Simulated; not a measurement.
A series of calculations on SiPNH₄Se

**1. Relaxation**

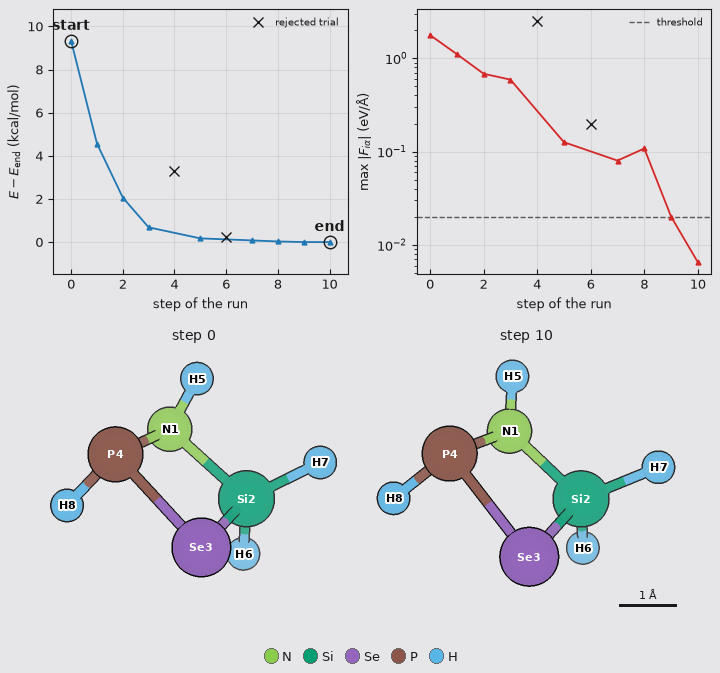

First and last geometry of a relaxation of SiPNH4Se, with the history of the run. Style: ball-and-stick. Shown at a tilt.

The run was meant to prepare an end point of a later path (hydrogen shift) calculation, from a guessed geometry; whether the relaxed structure still is that end point isn't judged here.

The calculation used an electronic-structure code, UKS B3LYP-D4/def2-SVP.

Input
```yaml
crystal:
  periodic: [false, false, false]
  atoms:
    - { symbol: "N", position_ang: [-0.3811, -0.8289, 0.5917] }
    - { symbol: Si, position_ang: [-0.6089, 0.8166, -0.1857] }
    - { symbol: Se, position_ang: [1.5209, 0.9179, -0.7766] }
    - { symbol: P, position_ang: [1.3963, -1.118, 0.262] }
    - { symbol: H, position_ang: [-0.5196, -0.6394, 1.5914] }
    - { symbol: H, position_ang: [-1.4833, 0.7637, -1.3633] }
    - { symbol: H, position_ang: [-0.9338, 1.8498, 0.8087] }
    - { symbol: H, position_ang: [1.1016, -1.8188, -0.9839] }
magnetization:
  spin_polarized: true
basis:
  gaussian: { orbitals: def2-SVP }
hamiltonian:
  xc: b3lyp
  dispersion: d4
relax:
  f_tol: 0.02
  max_steps: 50
```

Run as
```bash
dft run input.yaml --threads 2 --pin off --max-ram 3072MiB --backend cpu --events-out ev --progress --plain --runs-dir out
```

> Read the history and describe the run.

It converged. Over 8 accepted moves (10 points after the start) the energy falls by 9.33 kcal/mol. Largest force component: 1.8 eV/Å at the start, 0.0065 eV/Å at the end. The line search rejected the trial steps at points 4, 6 of the run, counted from 0. The largest move after the best rigid fit is that of H5, 0.41 Å. Largest moves by element: H 0.41 Å, N 0.22 Å, Se 0.18 Å, Si 0.06 Å, P 0.04 Å. Among the contacts that change: Si2–Se3 2.213 → 2.308 Å, N1–Si2 1.834 → 1.744 Å, N1–P4 1.831 → 1.747 Å, Se3–P4 2.289 → 2.356 Å. Bond angles that change, for instance: Si2–N1–H5 103.3° → 127.7°, P4–N1–H5 109.6° → 118.5°, N1–P4–H8 91.9° → 100.4°.

**2. Relaxation**

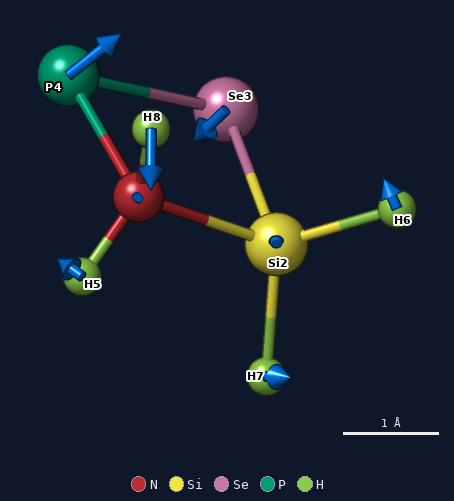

This is a relaxation of SiPNH4Se. The starting structure is drawn; blue arrows show the displacements, at their true length. The two geometries are superimposed by the best rigid fit.

Style: ball-and-stick. Shown from a free direction.

The run was meant to prepare an end point of a later path (hydrogen shift) calculation, from a guessed geometry; whether the relaxed structure still is that end point isn't judged here.

All numbers below come from UKS B3LYP-D4/def2-SVP.

The input:
```yaml
crystal:
  periodic: [false, false, false]
  atoms:
    - { symbol: "N", position_ang: [-0.3811, -0.8289, 0.5917] }
    - { symbol: Si, position_ang: [-0.6089, 0.8166, -0.1857] }
    - { symbol: Se, position_ang: [1.5209, 0.9179, -0.7766] }
    - { symbol: P, position_ang: [1.3963, -1.118, 0.262] }
    - { symbol: H, position_ang: [-0.5196, -0.6394, 1.5914] }
    - { symbol: H, position_ang: [-1.4833, 0.7637, -1.3633] }
    - { symbol: H, position_ang: [-0.9338, 1.8498, 0.8087] }
    - { symbol: H, position_ang: [-0.6185, -1.67497, 0.03546] }
magnetization:
  spin_polarized: true
basis:
  gaussian: { orbitals: def2-SVP }
hamiltonian:
  xc: b3lyp
  dispersion: d4
relax:
  f_tol: 0.02
  max_steps: 50
output:
  orbitals: {}
```

Command:
```bash
dft run input.yaml --threads 2 --pin off --max-ram 3072MiB --backend cpu --events-out ev --progress --plain --runs-dir out
```

### What did the optimiser do to the structure, and how much energy did it gain?

The energy falls by 112.6 kJ/mol in 10 geometry steps. Largest force component: 2.7 eV/Å at the start, 0.014 eV/Å at the end. The atom that moves furthest after the best rigid fit is P4 (0.73 Å). Largest moves by element: P 0.73 Å, H 0.68 Å, Se 0.57 Å, Si 0.13 Å, N 0.08 Å. Some distances before and after: N1–P4 1.831 → 1.973 Å, Se3–P4 2.289 → 2.397 Å, Si2–H7 1.470 → 1.498 Å, N1–Si2 1.834 → 1.857 Å. Bond angles that change, for instance: P4–N1–H8 89.8° → 111.0°, H5–N1–H8 129.8° → 108.8°, Si2–N1–H5 103.3° → 116.3°. The run took 41 s on 2 threads of Intel(R) Xeon(R) Platinum 8488C (Sapphire Rapids), with other jobs on the host, peak memory 0.37 GiB.

**3. Path**

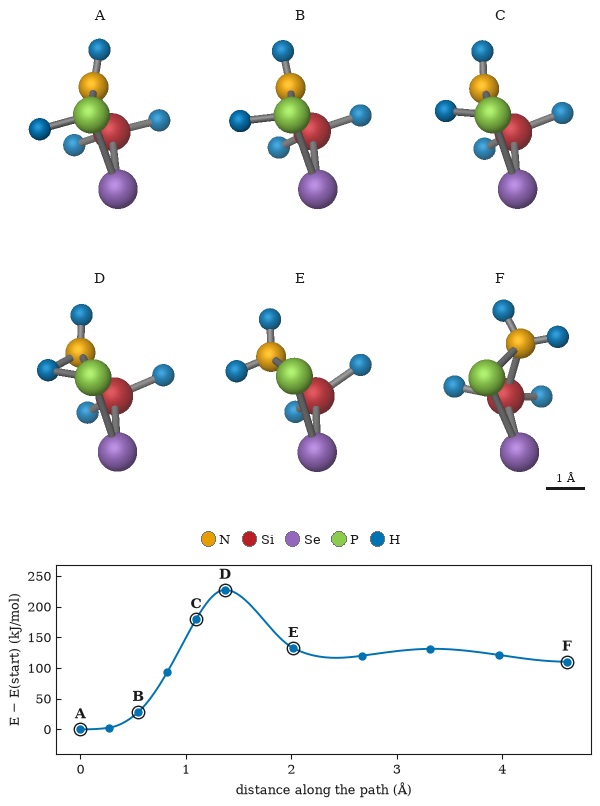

NEB run on SiPNH4Se. Images are numbered from 0 (start) to 10 (end). Frames A to F are images 0, 2, 4, 5, 6, 10. Style: ball-and-stick. Shown from a free direction.

Level of theory: UKS B3LYP-D4/def2-SVP. Set-up: 9 movable images; climbing image; force threshold 0.05 eV/Å; iteration limit 57; starting path through a guess of the saddle point.

> Describe the mechanism and the energy profile.

The energy climbs by 227.5 kJ/mol to image 5 and then falls by 117.2 kJ/mol, so the end point sits at +110.4 kJ/mol. The profile has 2 maxima (images 5, 8) with a dip at image 7 (+120.0 kJ/mol), so the process runs in steps. The path has more than one stage, and so few images may leave a stage unresolved. Breaking: H–P (1.44 → 2.53 Å). Forming: H–N (2.46 → 1.02 Å). The band converged in 18 iterations. The largest component of the band force went from 8.1 to 0.033 eV/Å. The climbing image converged on the top of the path. Its vibrational analysis gives one imaginary mode (1558i cm⁻¹), as a transition state must have.

The run took 8.7 min on 2 threads of Intel(R) Xeon(R) Platinum 8488C (Sapphire Rapids), on a shared host, peak memory 0.38 GiB.
